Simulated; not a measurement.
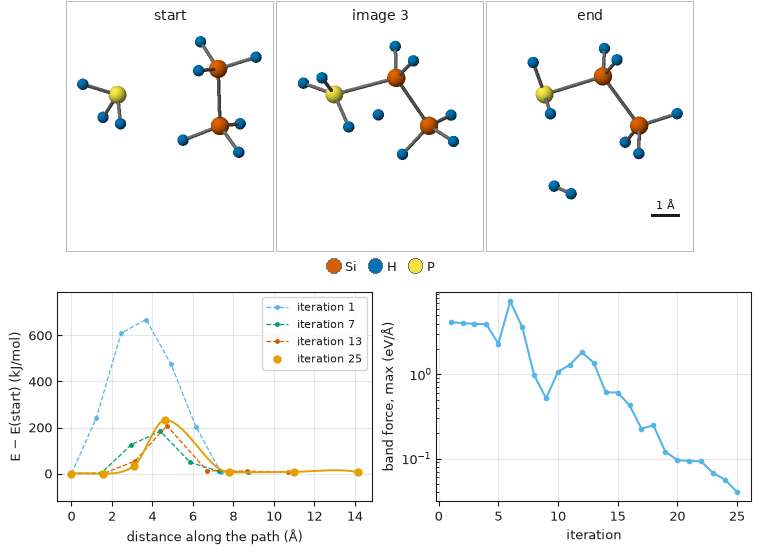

A nudged-elastic-band calculation for Si$_{2}$PH$_{9}$, made up of Si2H6 and PH3. Images are numbered from 0 (start) to 6 (end). The plot follows the band through its iterations. A ball-and-stick model, seen at a tilt.

All numbers below come from RKS PBE0-D4/def2-SVP.

The input:
```yaml
crystal:
  periodic: [false, false, false]
  atoms:
    - {symbol: Si, position_ang: [-0.214929, -1.220737, -1.327241]}
    - {symbol: H, position_ang: [1.011982, -0.511504, -1.776188]}
    - {symbol: H, position_ang: [-0.237248, -2.566757, -1.965905]}
    - {symbol: H, position_ang: [-1.414681, -0.466186, -1.771460]}
    - {symbol: Si, position_ang: [-0.210259, -1.508390, 0.994428]}
    - {symbol: H, position_ang: [1.446372, 2.147473, 0.525235]}
    - {symbol: P, position_ang: [0.150969, 2.373883, -0.008138]}
    - {symbol: H, position_ang: [-0.170085, -0.208501, 1.717394]}
    - {symbol: H, position_ang: [-1.434512, -2.240173, 1.418947]}
    - {symbol: H, position_ang: [0.978690, -2.304558, 1.404124]}
    - {symbol: H, position_ang: [-0.373205, 2.817992, 1.233387]}
    - {symbol: H, position_ang: [0.466806, 3.687457, -0.444583]}
basis:
  gaussian: {orbitals: def2-SVP}
hamiltonian: {xc: pbe0, dispersion: d4}
neb:
  images: 5
  climbing: true
  max_iterations: 40
  initial_path: idpp
  final_atoms:
    - {symbol: Si, position_ang: [-1.303300, 0.066963, -0.548305]}
    - {symbol: H, position_ang: [2.965440, 0.242270, 0.860609]}
    - {symbol: H, position_ang: [-1.503572, -0.486112, -1.916828]}
    - {symbol: H, position_ang: [-2.641575, 0.384792, 0.022041]}
    - {symbol: Si, position_ang: [-0.250154, -1.523319, 0.805054]}
    - {symbol: H, position_ang: [2.760231, 0.948078, 0.991438]}
    - {symbol: P, position_ang: [-0.106750, 1.983855, -0.534544]}
    - {symbol: H, position_ang: [-0.051544, -0.978593, 2.174589]}
    - {symbol: H, position_ang: [-1.079452, -2.755929, 0.891471]}
    - {symbol: H, position_ang: [1.077048, -1.883535, 0.237516]}
    - {symbol: H, position_ang: [-0.799290, 2.548817, -1.639313]}
    - {symbol: H, position_ang: [0.932818, 1.452713, -1.343729]}
```

Launched with:
```bash
dft run in.yaml --threads 4 --pin off --events-out ev --progress --plain --max-ram 9574MiB
```

Did the band converge, and can the barrier be trusted?

The run is converged, with reservations. The band converged in 25 iterations. The largest component of the band force went from 4.1 to 0.04 eV/Å. The climbing image converged on the top of the path. The largest force component is 0.22 eV/Å at the start and 0.51 eV/Å at the end; unless such forces sit on atoms held in place, that end is no minimum, and the barrier measured from it can be far off. The first iteration put the highest image at 669.2 kJ/mol. The energy climbs by 232.6 kJ/mol to image 3 and then falls by 226.0 kJ/mol, so the end point sits at +6.6 kJ/mol. Image 1 lies below both ends, at −0.5 kJ/mol, so an end isn't at the bottom of its valley.

Limits of the set-up: the start holds two separate molecules, 3.1 Å apart at their closest, whose relative position is a soft coordinate.

The run took 5.3 min on 4 threads of Intel Xeon Platinum 8259CL @ 2.50GHz (shared host).
